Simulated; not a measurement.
# What the image correction does: V_In in InP

An In vacancy (V_In) in InP (F4̄3m), in a supercell of 54 atoms. The energies are r²SCAN results of an electronic-structure code. The same total energies are turned into formation energies twice: with the image charges screened by the host's static dielectric constant, and with the electronic dielectric constant.

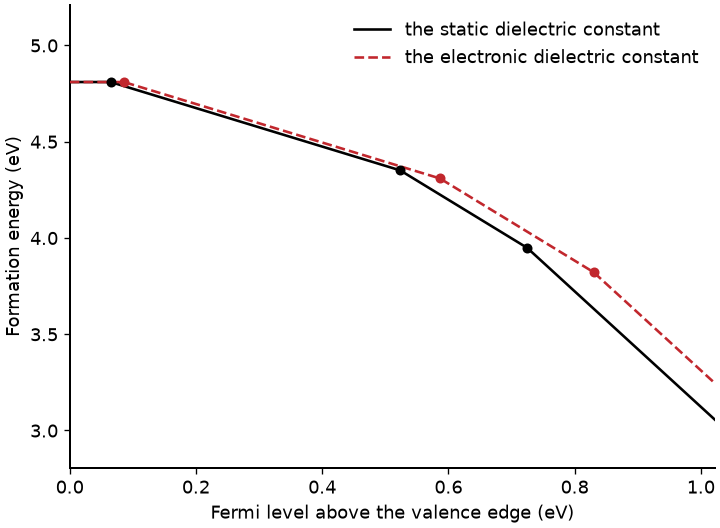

| charge state | static dielectric constant (eV) | the electronic dielectric constant (eV) | difference (eV) |
| --- | --- | --- | --- |
| 0 | 4.81 | 4.81 | 0.00 |
| −1 | 4.87 | 4.90 | 0.02 |
| −2 | 5.40 | 5.48 | 0.08 |
| −3 | 6.12 | 6.31 | 0.19 |

The ions were relaxed, so their share of the screening is missing; the state −3 shifts up by 0.19 eV, while the neutral one stays. ε(0/−1) moves from 0.06 to 0.09 eV above the valence edge. Energies are for the Fermi level at the valence edge, with pure elements as references.

Unless a measurement is named, the values are calculated.

Measured cost of this study's runs, whether or not they are used above, on shared hosts:

| run | level | formula | atoms | charge | k-mesh | cutoff | hardware | runs | wall time |
| --- | --- | --- | --- | --- | --- | --- | --- | --- | --- |
| cell relaxation | r2SCAN | InP | 2 | 0 | 8×8×8 | 500 eV | 1 × NVIDIA GB200 (shared by up to 2 runs) with 32 threads of Arm Neoverse V2 | 1 | 3.8 s |
| SCF | r2SCAN | InP | 2 | 0 | 8×8×8 | 500 eV | 1 × NVIDIA GB200 (shared by up to 2 runs) with 32 threads of Arm Neoverse V2 | 1 | 1.6 s |
| SCF | r2SCAN | InP | 54 | 0 | 1×1×1 | 500 eV | 1 × NVIDIA GB200 (shared by up to 2 runs) with 32 threads of Arm Neoverse V2 | 2 | 3.6 to 4 s each |
| relaxation of atoms | r2SCAN | In26P27 | 53 | -3 to +1 | 2×2×2 | 500 eV | 1 × NVIDIA GB200 (shared by up to 2 runs) with 32 threads of Arm Neoverse V2 | 3 | 9.6 to 15 s each |
| relaxation of atoms | r2SCAN, spin-polarised | In26P27 | 53 | -2 to +1 | 2×2×2 | 500 eV | 1 × NVIDIA GB200 (shared by up to 2 runs) with 32 threads of Arm Neoverse V2 | 6 | 13 to 35 s each |
| relaxation of atoms | r2SCAN | InP | 2 | 0 | 6×6×6 | 500 eV | 1 × NVIDIA GB200 (shared by up to 2 runs) with 32 threads of Arm Neoverse V2 | 1 | 2.4 s |
| SCF, from a saved state | r2SCAN | In26P27 | 53 | -3 to +1 | 2×2×2 | 500 eV | 1 × NVIDIA GB200 (shared by up to 2 runs) with 32 threads of Arm Neoverse V2 | 3 | 3 to 3.6 s each |
| SCF and fields at the nuclei, from a saved state | r2SCAN, spin-polarised | In26P27 | 53 | -2 to +1 | 2×2×2 | 500 eV | 1 × NVIDIA GB200 (shared by up to 2 runs) with 32 threads of Arm Neoverse V2 | 6 | 7.2 to 7.7 s each |
| SCF and bands | r2SCAN | InP | 2 | 0 | 6×6×6 | 500 eV | 1 × NVIDIA GB200 (shared by up to 2 runs) with 32 threads of Arm Neoverse V2 | 1 | 1.9 s |
| place-levels (post-processing) | r2SCAN | In26P27 | 53 | 0 | – | – | 32 threads of Arm Neoverse V2 | 1 | 0.42 s |
| place-levels (post-processing) (altered settings) | r2SCAN | In26P27 | 53 | 0 | – | – | 32 threads of Arm Neoverse V2 | 1 | 0.41 s |

Each time is that of one step. Some steps read the files of earlier runs, which need not all be listed here.
